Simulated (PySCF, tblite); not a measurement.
# C₃H₆F₃Si radical: changes of charge, part 2 of 3

tblite 0.8.0 and PySCF 2.14.0. Atoms count from 0.

## Step 8: Infrared spectrum with GFN2-xTB

Job settings and geometry (Å):

```
{"job": {"kind": "ir", "xc": "GFN2-xTB", "basis": "xTB"}, "charge": 1, "multiplicity": 1}
C      0.203971     1.974830    -0.157397
Si    -0.223575     0.174926     0.131161
C     -1.515668    -0.984996     0.831530
C      1.228899    -0.924309    -0.633365
F      1.340536    -2.086629     0.017981
F      2.402382    -0.289167    -0.547502
F      1.007600    -1.198762    -1.921964
H     -0.140539     2.309607    -1.143029
H     -0.241380     2.648634     0.577694
H      1.294432     2.121949    -0.137337
H     -2.101248    -0.542850     1.640315
H     -2.228336    -1.295281     0.058172
H     -1.045200    -1.903288     1.214297
```

Output:

```text
mode    cm-1     km/mol
  1      -7.9      0.23
  2      22.1      0.07
  3      26.9      0.58
  4     128.4      6.35
  5     134.7      0.27
  6     163.0      0.21
  7     255.7     14.91
  8     279.0      6.47
  9     379.4     66.80
 10     454.2      6.25
 11     460.0      1.46
 12     648.6     18.17
 13     689.8      3.91
 14     760.7      0.20
 15     804.8      8.22
 16     816.4    131.65
 17     869.2    204.71
 18     895.1    111.27
 19    1053.3    238.98
 20    1062.2    220.46
 21    1087.7    128.01
 22    1319.1    136.98
 23    1329.9     17.02
 24    1343.2     12.01
 25    1346.0     64.96
 26    1353.9      0.03
 27    1358.3     37.51
 28    2906.8     27.62
 29    2906.9     45.99
 30    2946.8     51.72
 31    2948.9     35.78
 32    2992.5     25.90
 33    2997.5     22.99
ZPE 219.808  H(298)-E 248.628  G(298)-E 125.463 kJ/mol  S 413.10 J/(mol K)
```

Hardware: 1 thread of Intel Xeon at 2.70GHz, shared host.

The strongest bands and the atoms that carry them (share of the mass-weighted mode):

| cm⁻¹ | km/mol | atoms |
| --- | --- | --- |
| 379 | 66.8 | Si1 51 %, F4 11 %, F5 11 %, F6 11 % |
| 816 | 131.7 | H7 22 %, H11 22 % |
| 869 | 204.7 | H10 19 %, H8 19 %, H12 14 %, H9 14 % |
| 895 | 111.3 | Si1 49 %, C2 19 %, C0 19 % |
| 1053 | 239.0 | C3 69 %, F6 18 % |
| 1062 | 220.5 | C3 70 %, F4 15 %, F5 14 % |
| 1088 | 128.0 | C3 66 %, F6 13 % |
| 1319 | 137.0 | H11 19 %, H7 18 %, H12 18 %, H9 18 % |

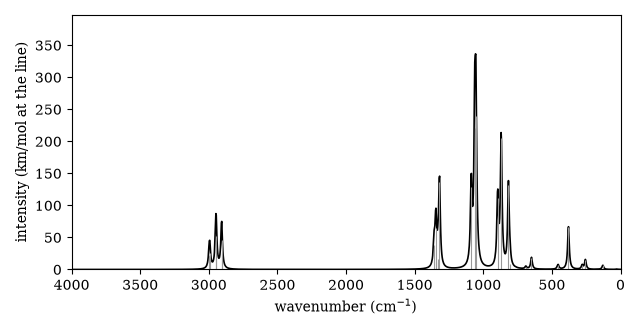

The infrared spectrum from these modes, unscaled. Lines are broadened to a width of 14 cm⁻¹ (Lorentzian).

## Step 9: Relaxing the molecule at BP86-D3(BJ)/def2-SVP

This step treats C3H6F3Si+, `C[Si+](C)C(F)(F)F`.

Settings changed since step 8:

```diff
@@ -1,2 +1,2 @@
-{"job": {"kind": "ir", "xc": "GFN2-xTB", "basis": "xTB"}, "charge": 1, "multiplicity": 1}
+{"job": {"xc": "BP86", "basis": "def2-SVP", "d3": "d3bj", "grid": 1, "kind": "geom"}, "charge": 1, "multiplicity": 1}
 C      0.203971     1.974830    -0.157397
```

Output:

```text
step   0  E = -706.28211818  max force = 0.017475
step   1  E = -706.29039259  max force = 0.008572
step   2  E = -706.29199782  max force = 0.005002
step   3  E = -706.29265047  max force = 0.002718
step   4  E = -706.29291943  max force = 0.002016
step   5  E = -706.29300929  max force = 0.001485
step   6  E = -706.29304758  max force = 0.001541
step   7  E = -706.29308543  max force = 0.001140
step   8  E = -706.29313244  max force = 0.001355
step   9  E = -706.29318693  max force = 0.001451
step  10  E = -706.29320849  max force = 0.000927
step  11  E = -706.29321471  max force = 0.000963
step  12  E = -706.29321245  max force = 0.001448
step  13  E = -706.29321649  max force = 0.001644
step  14  E = -706.29322786  max force = 0.000847
step  15  E = -706.29322919  max force = 0.000377
optimisation converged
```

Run time: 3.4 min. Hardware: 1 thread of Intel Xeon at 2.70GHz, shared host.

Relaxation path:

| step | energy from step 0 (eV) | largest force component (eV/Å) |
| --- | --- | --- |
| 0 | 0.0000 | 0.8986 |
| 1 | -0.2252 | 0.4408 |
| 2 | -0.2688 | 0.2572 |
| 3 | -0.2866 | 0.1398 |
| 4 | -0.2939 | 0.1037 |
| 5 | -0.2964 | 0.0764 |
| 6 | -0.2974 | 0.0792 |
| 7 | -0.2984 | 0.0586 |
| 8 | -0.2997 | 0.0697 |
| 9 | -0.3012 | 0.0746 |
| 10 | -0.3018 | 0.0477 |
| 11 | -0.3020 | 0.0495 |
| 12 | -0.3019 | 0.0745 |
| 13 | -0.3020 | 0.0845 |
| 14 | -0.3023 | 0.0436 |
| 15 | -0.3023 | 0.0194 |

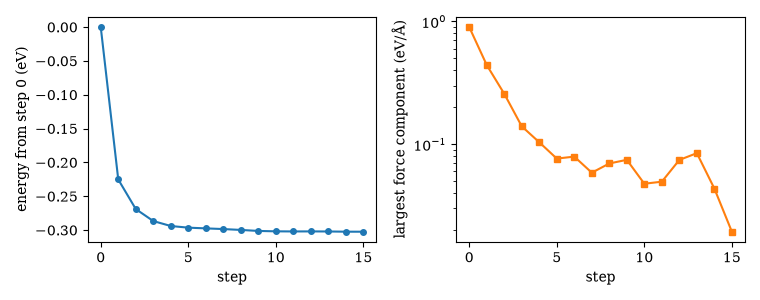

Energy and force, step by step.

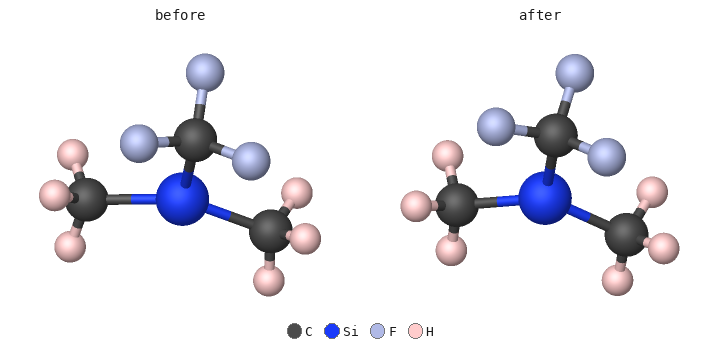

The geometry before (left) and after (right).

Close pairs (by a distance rule), those that changed most:

| bond | before (Å) | after (Å) | change (Å) |
| --- | --- | --- | --- |
| C0–Si1 | 1.872 | 1.833 | -0.040 |
| Si1–C2 | 1.872 | 1.832 | -0.040 |
| Si1–C3 | 1.975 | 1.947 | -0.028 |
| C3–F6 | 1.336 | 1.362 | +0.026 |
| C0–H7 | 1.096 | 1.119 | +0.022 |
| C2–H11 | 1.096 | 1.119 | +0.022 |
| C2–H10 | 1.092 | 1.109 | +0.017 |
| C0–H8 | 1.092 | 1.109 | +0.017 |

The final coordinates are the input of the step that follows.

| at the end point | value |
| --- | --- |
| point group (found at 0.08 Å tolerance) | C1 |
| rotational constants (GHz, main isotopes) | 2.749, 1.666, 1.299 |

## Step 10: Single point (C₃H₆F₃Si radical): B3LYP-D3(BJ)/ma-def2-SVP

Geometry: BP86-D3(BJ)/def2-SVP, that of another charge or spin state.

Job settings and geometry (Å):

```
{"job": {"kind": "sp", "xc": "B3LYP", "basis": "ma-def2-SVP", "d3": "d3bj", "grid": 2}, "charge": 0, "multiplicity": 2}
C      0.039576     1.899198    -0.067102
Si    -0.039409     0.080329     0.141579
C     -1.408101    -0.886488     0.883154
C      1.367267    -0.962211    -0.710525
F      1.627053    -2.091170    -0.035986
F      2.495755    -0.264565    -0.880460
F      0.845107    -1.276444    -1.928957
H     -0.292948     2.123557    -1.111579
H     -0.626111     2.443589     0.632662
H      1.086791     2.263065     0.012439
H     -2.030553    -0.290331     1.580483
H     -2.058826    -1.228073     0.039542
H     -1.023986    -1.805716     1.375363
```

Output:

```text
coarse grid: 11864 points
cycle   1  E = -706.3091099899  dE =  7.241e-01  |g| = 6.119e-01  |ddm| = 2.723e+00
cycle   2  E = -706.1238365908  dE =  1.853e-01  |g| = 9.559e-01  |ddm| = 1.225e+00
cycle   3  E = -706.4543460150  dE = -3.305e-01  |g| = 4.880e-02  |ddm| = 7.524e-01
cycle   4  E = -706.4550993504  dE = -7.533e-04  |g| = 2.856e-02  |ddm| = 8.132e-02
cycle   5  E = -706.4554774538  dE = -3.781e-04  |g| = 5.925e-03  |ddm| = 3.004e-02
cycle   6  E = -706.4554940225  dE = -1.657e-05  |g| = 2.537e-03  |ddm| = 1.005e-02
cycle   7  E = -706.4554966442  dE = -2.622e-06  |g| = 8.608e-04  |ddm| = 2.874e-03
final grid: 112600 points
cycle   8  E = -706.5499753914  dE = -2.669e-05  |g| = 4.993e-03  |ddm| = 2.386e-02
cycle   9  E = -706.5499664089  dE =  8.983e-06  |g| = 7.053e-03  |ddm| = 9.098e-03
cycle  10  E = -706.5499854068  dE = -1.900e-05  |g| = 3.510e-04  |ddm| = 5.314e-03
cycle  11  E = -706.5499854511  dE = -4.424e-08  |g| = 1.338e-04  |ddm| = 3.976e-04
cycle  12  E = -706.5499854589  dE = -7.803e-09  |g| = 3.098e-05  |ddm| = 1.483e-04
converged SCF energy = -706.5499854589
```

It took 29 s on 1 thread of Intel Xeon at 2.70GHz, shared host.

## Step 11: Single point (C3H6F3Si+, C[Si+](C)C(F)(F)F): B3LYP-D3(BJ)/ma-def2-SVP

Geometry: BP86-D3(BJ)/def2-SVP.

Settings changed since step 10:

```diff
@@ -1,2 +1,2 @@
-{"job": {"kind": "sp", "xc": "B3LYP", "basis": "ma-def2-SVP", "d3": "d3bj", "grid": 2}, "charge": 0, "multiplicity": 2}
+{"job": {"kind": "sp", "xc": "B3LYP", "basis": "ma-def2-SVP", "d3": "d3bj", "grid": 2}, "charge": 1, "multiplicity": 1}
 C      0.039576     1.899198    -0.067102
```

Output:

```text
coarse grid: 11864 points
cycle   1  E = -706.0332279043  dE =  1.000e+00  |g| = 9.252e-01  |ddm| = 3.684e+00
cycle   2  E = -705.7738145947  dE =  2.594e-01  |g| = 1.539e+00  |ddm| = 2.463e+00
cycle   3  E = -706.2093222153  dE = -4.355e-01  |g| = 8.377e-02  |ddm| = 1.392e+00
cycle   4  E = -706.2102148664  dE = -8.927e-04  |g| = 4.909e-02  |ddm| = 1.281e-01
cycle   5  E = -706.2107348695  dE = -5.200e-04  |g| = 1.151e-02  |ddm| = 5.216e-02
cycle   6  E = -706.2107568343  dE = -2.196e-05  |g| = 4.264e-03  |ddm| = 1.308e-02
cycle   7  E = -706.2107601435  dE = -3.309e-06  |g| = 8.033e-04  |ddm| = 4.200e-03
final grid: 112600 points
cycle   8  E = -706.3051673152  dE = -2.613e-05  |g| = 6.888e-03  |ddm| = 2.897e-02
cycle   9  E = -706.3051589357  dE =  8.379e-06  |g| = 9.729e-03  |ddm| = 1.256e-02
cycle  10  E = -706.3051768892  dE = -1.795e-05  |g| = 5.929e-04  |ddm| = 7.320e-03
cycle  11  E = -706.3051769579  dE = -6.864e-08  |g| = 1.547e-04  |ddm| = 5.996e-04
cycle  12  E = -706.3051769632  dE = -5.342e-09  |g| = 3.009e-05  |ddm| = 1.773e-04
converged SCF energy = -706.3051769632
```

It took 23 s on 1 thread of Intel Xeon at 2.70GHz, shared host.

## Step 12: Single point (C3H6F3Si+ (triplet)): B3LYP-D3(BJ)/ma-def2-SVP

Geometry: BP86-D3(BJ)/def2-SVP, that of another charge or spin state.

Job settings and geometry (Å):

```
{"job": {"kind": "sp", "xc": "B3LYP", "basis": "ma-def2-SVP", "d3": "d3bj", "grid": 2}, "charge": 1, "multiplicity": 3}
C      0.094104     1.825722    -0.072945
Si     0.233014     0.085637     0.655683
C     -1.430134    -0.803164     0.805617
C      1.344786    -0.966317    -0.558509
F      1.500201    -2.252594    -0.135796
F      2.591094    -0.438882    -0.717931
F      0.784908    -1.029796    -1.809809
H     -0.416941     1.783897    -1.059872
H     -0.488377     2.493903     0.593272
H      1.098744     2.269542    -0.222790
H     -2.099848    -0.283289     1.520304
H     -1.933937    -0.835349    -0.185406
H     -1.286963    -1.845619     1.154192
```

Output:

```text
coarse grid: 11864 points
cycle   1  E = -705.8423618184  dE =  1.036e+00  |g| = 7.075e-01  |ddm| = 2.618e+00
cycle   2  E = -705.2160176946  dE =  6.263e-01  |g| = 1.418e+00  |ddm| = 2.080e+00
cycle   3  E = -706.0573722398  dE = -8.414e-01  |g| = 1.477e-01  |ddm| = 1.572e+00
cycle   4  E = -706.0624016034  dE = -5.029e-03  |g| = 1.373e-01  |ddm| = 3.742e-01
cycle   5  E = -706.0714194357  dE = -9.018e-03  |g| = 1.603e-02  |ddm| = 1.348e-01
cycle   6  E = -706.0715314710  dE = -1.120e-04  |g| = 1.021e-02  |ddm| = 3.375e-02
cycle   7  E = -706.0715728086  dE = -4.134e-05  |g| = 5.006e-03  |ddm| = 1.397e-02
cycle   8  E = -706.0715835583  dE = -1.075e-05  |g| = 1.742e-03  |ddm| = 7.278e-03
cycle   9  E = -706.0715853427  dE = -1.784e-06  |g| = 6.489e-04  |ddm| = 2.705e-03
final grid: 112600 points
cycle  10  E = -706.1648163179  dE = -2.266e-05  |g| = 5.028e-03  |ddm| = 1.824e-02
cycle  11  E = -706.1647941347  dE =  2.218e-05  |g| = 8.914e-03  |ddm| = 1.152e-02
cycle  12  E = -706.1648269157  dE = -3.278e-05  |g| = 6.165e-04  |ddm| = 7.791e-03
cycle  13  E = -706.1648270804  dE = -1.647e-07  |g| = 2.477e-04  |ddm| = 9.389e-04
cycle  14  E = -706.1648271121  dE = -3.174e-08  |g| = 1.086e-04  |ddm| = 4.426e-04
cycle  15  E = -706.1648271179  dE = -5.760e-09  |g| = 2.355e-05  |ddm| = 1.131e-04
converged SCF energy = -706.1648271179
```

It took 25 s on 1 thread of Intel Xeon at 2.70GHz, shared host.

## Step 13: Single point (C3H6F3Si−): B3LYP-D3(BJ)/ma-def2-SVP

Geometry: BP86-D3(BJ)/def2-SVP, that of another charge or spin state.

Settings changed since step 12:

```diff
@@ -1,2 +1,2 @@
-{"job": {"kind": "sp", "xc": "B3LYP", "basis": "ma-def2-SVP", "d3": "d3bj", "grid": 2}, "charge": 1, "multiplicity": 3}
+{"job": {"kind": "sp", "xc": "B3LYP", "basis": "ma-def2-SVP", "d3": "d3bj", "grid": 2}, "charge": -1, "multiplicity": 1}
 C      0.094104     1.825722    -0.072945
```

Output:

```text
coarse grid: 11864 points
cycle   1  E = -706.3444210998  dE =  5.344e-01  |g| = 8.932e-01  |ddm| = 3.809e+00
cycle   2  E = -706.1263057395  dE =  2.181e-01  |g| = 1.362e+00  |ddm| = 2.222e+01
cycle   3  E = -706.5239474451  dE = -3.976e-01  |g| = 4.861e-02  |ddm| = 1.885e+01
cycle   4  E = -706.5244301315  dE = -4.827e-04  |g| = 2.996e-02  |ddm| = 5.158e-01
cycle   5  E = -706.5246524248  dE = -2.223e-04  |g| = 8.809e-03  |ddm| = 1.470e-01
cycle   6  E = -706.5246644597  dE = -1.203e-05  |g| = 2.900e-03  |ddm| = 1.586e-02
cycle   7  E = -706.5246660373  dE = -1.578e-06  |g| = 5.415e-04  |ddm| = 1.077e-02
final grid: 112600 points
cycle   8  E = -706.6182567585  dE = -2.656e-05  |g| = 6.446e-03  |ddm| = 8.879e-02
cycle   9  E = -706.6182475367  dE =  9.222e-06  |g| = 9.570e-03  |ddm| = 5.715e-02
cycle  10  E = -706.6182651021  dE = -1.757e-05  |g| = 4.297e-04  |ddm| = 2.938e-02
cycle  11  E = -706.6182651440  dE = -4.195e-08  |g| = 1.969e-04  |ddm| = 6.684e-03
cycle  12  E = -706.6182651532  dE = -9.142e-09  |g| = 4.624e-05  |ddm| = 6.317e-04
converged SCF energy = -706.6182651532
```

Run time: 14 s. Hardware: 1 thread of Intel Xeon at 2.70GHz, shared host.

## Step 14: Relaxing the molecule with GFN2-xTB

This step treats C3H6F3Si−, `C[Si-](C)C(F)(F)F`.

Job settings and geometry (Å):

```
{"job": {"kind": "relax", "xc": "GFN2-xTB", "basis": "xTB"}, "charge": -1, "multiplicity": 1}
C      0.110300     1.819600    -0.078200
Si     0.222300     0.094300     0.632700
C     -1.412700    -0.810800     0.808800
C      1.342300    -0.951700    -0.579100
F      1.497000    -2.256400    -0.124500
F      2.580100    -0.440600    -0.726700
F      0.785300    -1.024000    -1.820800
H     -0.405500     1.792900    -1.054800
H     -0.479400     2.487100     0.592000
H      1.089400     2.266900    -0.217500
H     -2.106800    -0.287300     1.513400
H     -1.942400    -0.842100    -0.185500
H     -1.298100    -1.843300     1.170800
```

Output:

```text
step      E/eV     max force
  0    -695.27812    2.920
  1    -695.49056    2.110
  2    -695.65011    1.042
  3    -695.70325    0.711
  4    -695.72726    0.272
  5    -695.73297    0.224
  6    -695.73817    0.251
  7    -695.74446    0.250
  8    -695.75272    0.269
  9    -695.76241    0.260
 10    -695.77235    0.266
 11    -695.77957    0.196
 12    -695.78399    0.174
 13    -695.78748    0.177
 14    -695.79066    0.159
 15    -695.79383    0.159
 16    -695.79680    0.143
 17    -695.79965    0.165
 18    -695.80262    0.186
 19    -695.80530    0.148
 20    -695.80681    0.073
 21    -695.80731    0.038
 22    -695.80752    0.039
 23    -695.80772    0.038
 24    -695.80796    0.037
 25    -695.80814    0.027
 26    -695.80822    0.019
 27    -695.80826    0.013
 28    -695.80828    0.012
 29    -695.80829    0.007
```

Hardware: 1 thread of Intel Xeon at 2.70GHz, shared host.

Step by step:

| step | energy from step 0 (eV) | largest force (eV/Å) |
| --- | --- | --- |
| 0 | 0.0000 | 2.9205 |
| 1 | -0.2124 | 2.1096 |
| 2 | -0.3720 | 1.0422 |
| 3 | -0.4251 | 0.7114 |
| 4 | -0.4491 | 0.2724 |
| 5 | -0.4549 | 0.2236 |
| 6 | -0.4601 | 0.2510 |
| 7 | -0.4663 | 0.2500 |
| 8 | -0.4746 | 0.2695 |
| 9 | -0.4843 | 0.2597 |
| 10 | -0.4942 | 0.2664 |
| 11 | -0.5015 | 0.1964 |
| 12 | -0.5059 | 0.1743 |
| 13 | -0.5094 | 0.1772 |
| 14 | -0.5125 | 0.1590 |
| 15 | -0.5157 | 0.1592 |
| 16 | -0.5187 | 0.1432 |
| 17 | -0.5215 | 0.1647 |
| 18 | -0.5245 | 0.1862 |
| 19 | -0.5272 | 0.1482 |
| 20 | -0.5287 | 0.0727 |
| 21 | -0.5292 | 0.0379 |
| 22 | -0.5294 | 0.0387 |
| 23 | -0.5296 | 0.0381 |
| 24 | -0.5298 | 0.0369 |
| 25 | -0.5300 | 0.0272 |
| 26 | -0.5301 | 0.0192 |
| 27 | -0.5301 | 0.0127 |
| 28 | -0.5302 | 0.0118 |
| 29 | -0.5302 | 0.0073 |

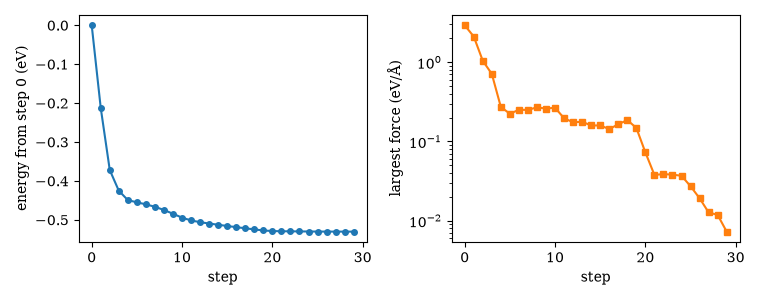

Energy and force, step by step.

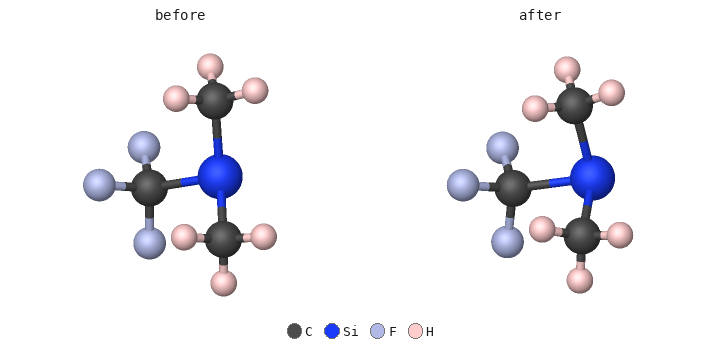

The geometry before (left) and after (right).

Distances of close pairs at the start and the end, largest changes first:

| bond | before (Å) | after (Å) | change (Å) |
| --- | --- | --- | --- |
| C0–Si1 | 1.869 | 1.924 | +0.055 |
| Si1–C2 | 1.877 | 1.924 | +0.047 |
| Si1–C3 | 1.954 | 1.991 | +0.037 |
| C2–H11 | 1.127 | 1.094 | -0.033 |
| C2–H10 | 1.119 | 1.091 | -0.028 |
| C3–F5 | 1.347 | 1.371 | +0.023 |
| C0–H8 | 1.115 | 1.091 | -0.023 |
| C3–F4 | 1.390 | 1.370 | -0.020 |

The end geometry stands in the next job.

## Step 15: Infrared spectrum with GFN2-xTB

Job settings and geometry (Å):

```
{"job": {"kind": "ir", "xc": "GFN2-xTB", "basis": "xTB"}, "charge": -1, "multiplicity": 1}
C      0.082698     1.726183    -0.056359
Si     0.360350     0.107390     0.946201
C     -1.354541    -0.746301     0.769046
C      1.263116    -0.903630    -0.512132
F      1.462516    -2.219960    -0.187269
F      2.526822    -0.436398    -0.764187
F      0.685634    -0.962401    -1.760742
H     -0.434562     1.577474    -1.009099
H     -0.506374     2.435347     0.527980
H      1.035761     2.208981    -0.273969
H     -2.082752    -0.269979     1.427745
H     -1.763864    -0.719388    -0.245227
H     -1.292929    -1.792654     1.068567
```

Output:

```text
mode    cm-1     km/mol
  1      43.1      0.58
  2     107.3      0.44
  3     129.9      0.17
  4     134.8      0.71
  5     136.8      0.31
  6     194.0      0.55
  7     242.2      0.49
  8     258.0      6.27
  9     322.3     46.71
 10     451.3      1.96
 11     456.2      2.72
 12     613.0      4.03
 13     653.2     30.20
 14     695.9     60.89
 15     787.3      3.96
 16     794.3     32.66
 17     821.0     71.60
 18     824.8     52.42
 19     912.7    289.67
 20     945.2    232.34
 21    1091.9    107.47
 22    1378.7      4.42
 23    1383.7      5.57
 24    1521.6      0.44
 25    1525.2      2.99
 26    1540.8      0.25
 27    1546.6      8.17
 28    2914.6      2.13
 29    2922.7    201.17
 30    2965.8      6.30
 31    2972.2    220.24
 32    2988.4    108.55
 33    2991.9     27.04
ZPE 222.909  H(298)-E 250.955  G(298)-E 132.645 kJ/mol  S 396.82 J/(mol K)
```

The strongest bands and the atoms that carry them (share of the mass-weighted mode):

| cm⁻¹ | km/mol | atoms |
| --- | --- | --- |
| 696 | 60.9 | Si1 33 %, C2 24 %, C0 23 % |
| 821 | 71.6 | H8 22 %, H10 21 %, H7 13 %, H11 12 % |
| 913 | 289.7 | C3 73 %, F6 19 % |
| 945 | 232.3 | C3 73 %, F4 13 %, F5 13 % |
| 1092 | 107.5 | C3 72 %, F4 11 %, F5 11 % |
| 2923 | 201.2 | H11 55 %, H7 37 % |
| 2972 | 220.2 | H10 51 %, H8 31 % |
| 2988 | 108.5 | H9 64 %, H12 18 % |

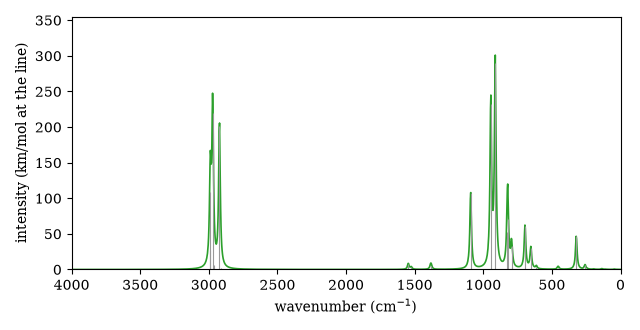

The infrared spectrum from these modes, unscaled. Lines are broadened to a width of 14 cm⁻¹ (Lorentzian).

[end of part 2 of 3]
